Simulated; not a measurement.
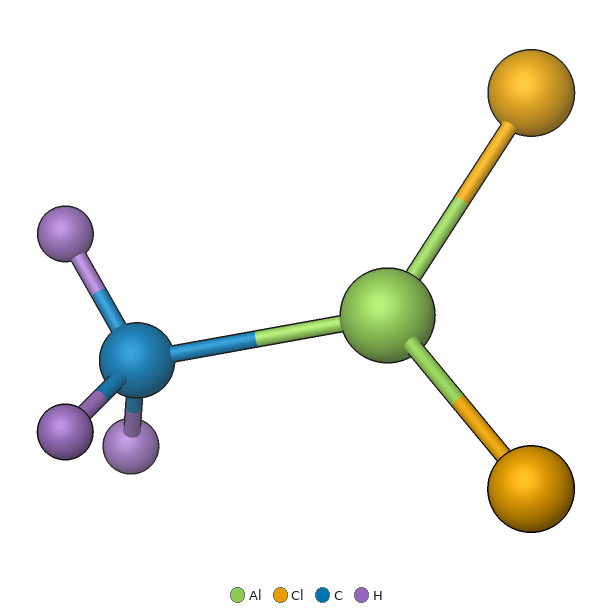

Rendered structure (ball-and-stick style). Every bond is drawn as one stick, whatever its order.

The computed structure is the end point of a PBE0-D4/def2-TZVP optimisation.

Identify the structure.

The molecule is CH3AlCl2. This geometry has Cs symmetry. Coordination: 1 Al trigonal planar; 1 C tetrahedral.

Timing: a run of the PBE0-D4/def2-TZVP relaxation behind this (7 atoms in its input) took 12 s (wall time) on 4 threads of Arm Neoverse V1. The host was shared, and the program was a development build.
